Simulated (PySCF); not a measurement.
```xyz
2
charge 0, multiplicity 1
Br   -1.0235   -0.2938    0.4171
Br    1.0388    0.2669   -0.4292
```

Describe the molecule in this file.

It has 2 atoms: 2 bromine (Br₂). Its SMILES string is `BrBr`. This geometry has D∞h symmetry.

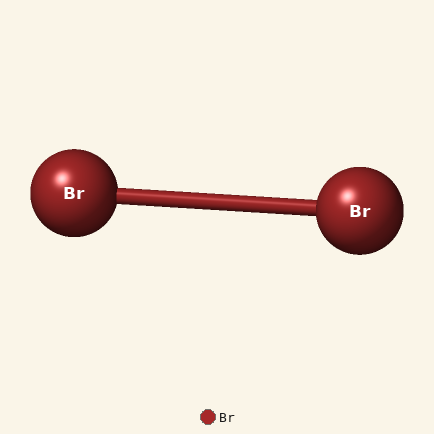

The picture comes from a calculation with PySCF.

The PBE0/pcSseg-1 NMR shielding run behind this (2 atoms in its input) took 3.9 s (wall time) on one thread of Arm Neoverse N1, with a peak memory of 0.39 GiB. The host was shared with other jobs, which can slow a run.
